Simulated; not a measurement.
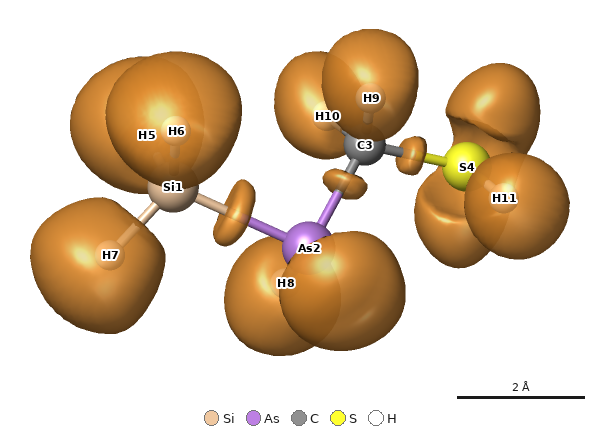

CH7AsSSi. Isosurface of the ELF at 0.85 (orange), seen at a tilt. Only the valence region is drawn (cores and ρ < 0.01 e/Å³ removed).

Theory: RKS r2SCAN/def2-SVP.

```xyz
11

Si   -0.6809    1.9008    0.0151
As   -0.4089   -0.2003    1.0931
C     0.7224   -1.0366   -0.3311
S     0.8876   -2.8377   -0.1272
H    -1.0097    1.7580   -1.4377
H     0.5961    2.6679    0.1403
H    -1.7708    2.6661    0.6920
H    -1.7263   -0.7294    0.5379
H     1.7094   -0.5477   -0.3282
H     0.2766   -0.8941   -1.3265
H     1.4699   -2.8041    1.0929
```

Question: Describe the localisation domains.

Answer: At this value the surface marks out one region between bonded As–C atoms (shared pairs), one region between bonded As–Si atoms (shared pairs), one region between bonded C–S atoms (shared pairs), seven regions around hydrogen nuclei, one lobe on As, pointing away from the bonds (lone pairs) and one region wrapped around S (its lone pairs, merged into a ring or cap).

Values along some short contacts:
C–S (1.82 Å): the ELF peaks at about 0.95 between the atoms: a covalent bond. C–As (2.00 Å): the ELF peaks at about 0.90 between the atoms (a covalent bond).

Run time: the r2SCAN/def2-SVP relaxation behind this (11 atoms in its input) took 41 s of wall time on 2 threads of Arm Neoverse V2, with a peak memory of 0.19 GiB. The command was `dft run input.yaml --threads 2 --pin off --max-ram 3072MiB --backend cpu --events-out ev --progress --plain --runs-dir out`. The host was shared, so the time is rough. The program was a development build.
